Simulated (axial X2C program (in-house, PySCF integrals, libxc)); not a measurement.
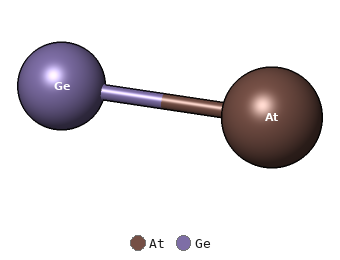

The molecule at the reference distance of 2.635 Å.

**Relativistic diatomic calculation for AtGe**

AtGe, single determinant with M_S = 1/2 and |Λ| = 1. Computed at this level: BP86, spin-free X2C-1e, At dyall-cv3z, Ge dyall-cv3z (cores contracted) (axial X2C program (in-house, PySCF integrals, libxc)).

## Results in brief

```tsv
quantity	value
outcome	converged
bond length rₑ	2.636 Å
ωₑ	206.5 cm⁻¹
energy at the minimum	−24975.74460 hartree
depth below the fragments	3.08 eV
largest ⟨S²⟩ along the curve	0.78
hardware	1 thread of Arm Neoverse V1, 24 GiB of memory available, shared host
wall time	6.9 s
peak memory	0.84 GiB
```

## Remarks

To bear in mind: 9 of the 10 points asked for were kept; the highest filled and lowest empty levels coincide, as for a half-filled degenerate pair.

## The input
```
{"zs": [85, 32], "q": 0, "bas": ["dyall-cv3z", "dyall-cv3z"], "levels": ["PBE0", "HF", "BP86"], "cc": true, "r0": 2.68, "thr": -1.0, "nmax": 90, "npts": 10, "nst": 2, "ntry": 6}
```

The line is the task of a batch: nuclear charges, charge, bases, the levels to run, a first guess of the distance and further settings. This report covers BP86 without spin-orbit coupling. The log is that of the reference distance 2.635 Å.

The run was one of a batch that the task file lists, launched with:
```bash
python <driver script> task.json out
```

## The program's output
```
spin-free X2C-1e  BP86
basis functions 256  fitting functions 1434  grid points 5804
iter        total energy     max residual
   1     -24975.736713805     3.13e-01
   2     -24975.743314197     1.06e-02
   3     -24975.744379358     3.27e-02
   4     -24975.744427168     6.26e-03
   5     -24975.744583984     9.45e-03
   6     -24975.744600536     2.65e-03
   7     -24975.744603491     6.10e-04
   8     -24975.744603699     4.47e-04
   9     -24975.744603748     1.25e-05
  10     -24975.744603749     3.54e-05
  11     -24975.744603750     1.96e-06
converged
one-electron -35234.48139390  Coulomb 10216.84687924  exact exchange 0.00000000  xc functional -504.35753262  nuclear repulsion 546.24744353
```

## The points of the curve

```csv
R (Å),E (hartree),"dipole (D; origin at the first atom, positive when the second is positive)",highest filled (eV),lowest empty (eV)
2.292,−24975.715417,−0.64,−3.72,−3.72
2.398,−24975.732501,−0.18,−3.88,−3.88
2.477,−24975.739750,0.17,−4.00,−4.00
2.556,−24975.743498,0.52,−4.11,−4.11
2.635,−24975.744604,0.87,−4.22,−4.22
2.727,−24975.743419,1.28,−4.35,−4.35
2.819,−24975.740333,1.68,−4.47,−4.47
2.938,−24975.734513,2.17,−4.62,−4.62
3.083,−24975.725783,2.73,−4.79,−4.79
```

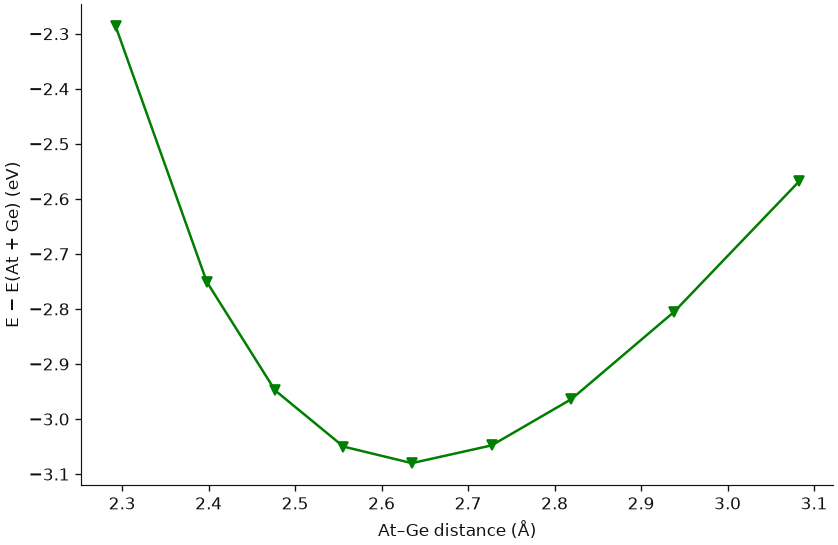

Energy at 9 bond lengths, for one set of occupations held fixed; the line joins the points. A polynomial of degree 6 through 9 points gives rₑ = 2.636 Å, ωₑ = 206.5 cm⁻¹, ωₑxₑ = 0.43 cm⁻¹ and Bₑ = 0.04439 cm⁻¹. The minimum lies 3.08 eV below At + Ge, each computed as one determinant at the same level.

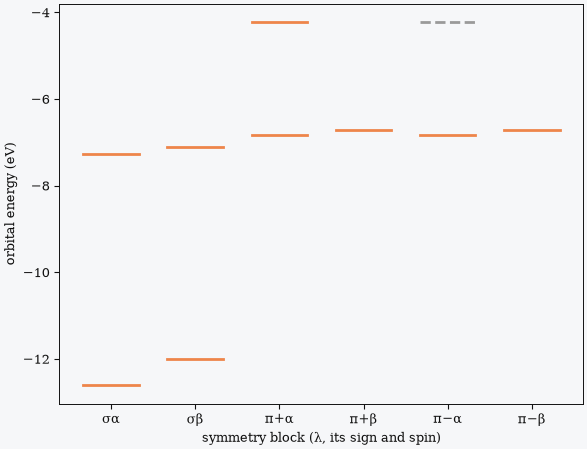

Orbital energies near the frontier at 2.63 Å, filled (solid) and empty (dashed); a label such as π−α means λ = −1 and α spin. The highest filled orbital (π+α; 82 % Ge p, 14 % At p) lies at −4.22 eV, the lowest empty one (π−α; 82 % Ge p, 14 % At p) at −4.22 eV.
